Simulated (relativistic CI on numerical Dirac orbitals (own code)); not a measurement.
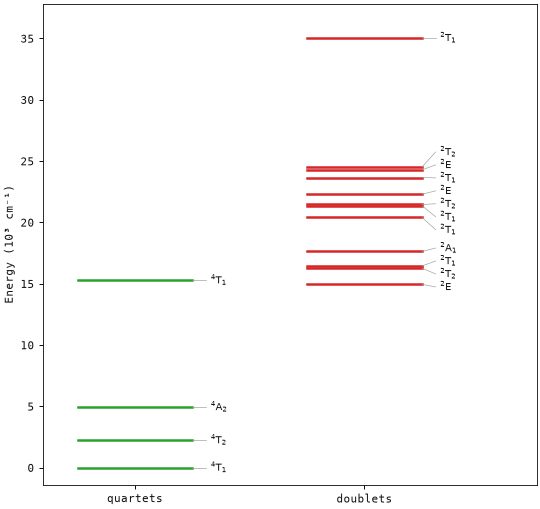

Terms of d⁷ with B = 900 and C = 3,930 cm⁻¹ in a field of Oh symmetry with 10Dq = 2,700 cm⁻¹. Parametric ligand-field model of a d shell (Racah B and C, crystal field, no spin-orbit coupling), computed by exact diagonalisation.

Question: What absorption bands follow from this ladder?

Answer: The ground term is ⁴T₁, high spin, with 2.1 electrons in the e pair. Lowest spin-allowed bands: ⁴T₂ at 2,240 cm⁻¹, ⁴A₂ at 4,940 cm⁻¹ and ⁴T₁ at 15,300 cm⁻¹. Lowest spin-forbidden terms: ²E at 14,900 cm⁻¹ and ²T₂ at 16,300 cm⁻¹.
